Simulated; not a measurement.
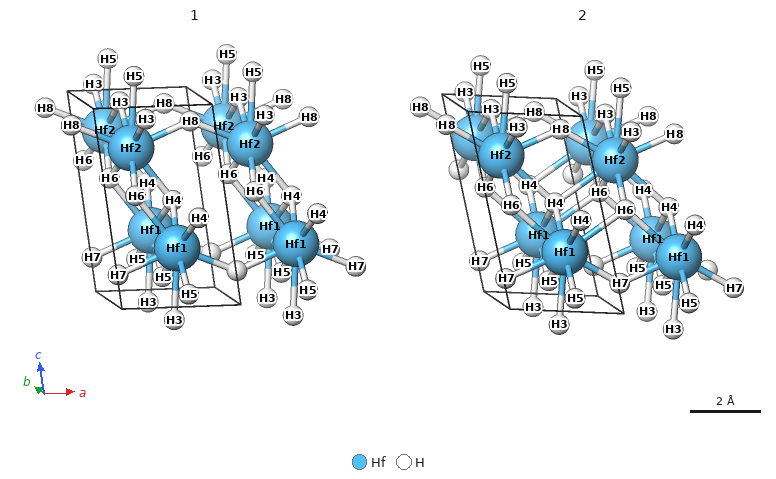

Two geometries of crystalline HfH3 (a generated structure, set up in P2_1/m) (coarse preliminary run), drawn at one scale. One is the start of a relaxation, the other its converged end. A ball-and-stick model of the cell of the calculation, repeated 2 × 2 × 1 with one cell outlined, seen from a free direction.

Theory: DFT PBE, scalar-relativistic, plane waves, PAW. (plane-wave cutoff 420 eV; k-point mesh 6 × 6 × 4; occupations gaussian; smearing width 0.1 eV; no spin polarisation; cell and atoms relaxed; force threshold 0.04 eV/Å; at most 70 steps)

Q: Which geometry has the lower energy?

A: Structure 2 is the relaxed one. The largest moves relative to the cell, 0.19 Å, are those of Hf1, Hf2, H4 and H6. Hf2 goes roughly along −a. Largest moves by element: Hf 0.19 Å, H 0.18 Å. Cell: a 3.528 → 3.394 Å (−3.8 %), b 3.355 → 3.369 Å (+0.4 %), c 5.959 → 5.954 Å (−0.1 %), β 98.2° → 106.4°. Volume −6.4 %. Among the contacts that change: Hf1–H6 2.784 → 2.152 Å, Hf1–Hf2 4.080 → 3.472 Å, Hf1–H6 (another image) 2.001 → 2.146 Å, Hf1–Hf1 3.528 → 3.394 Å. New bonds form: Hf1–H6 (2.78 → 2.15 Å), Hf2–H4 (2.78 → 2.15 Å). Bond angles that change, for instance: Hf1–H7–Hf1 135.3° → 127.7°. The space group stays P2_1/m (No. 11). After 4 accepted moves (6 points after the start) the energy has fallen by 0.321 eV per cell of the calculation. The largest force component goes from 0.23 to 0.013 eV/Å. Pressure: −1.15 GPa at the start and 0.06 GPa at the end. The line search rejected the trial step at point 3 of the run. The SCF was repeated once at an unchanged geometry on a basis and grid sized afresh for the cell, which shifted the energy by 2.4 meV per cell of the calculation at most. Cost: 2.2 min on 1 thread of AMD EPYC (Zen 3), with other jobs on the host, peak memory 0.43 GiB.
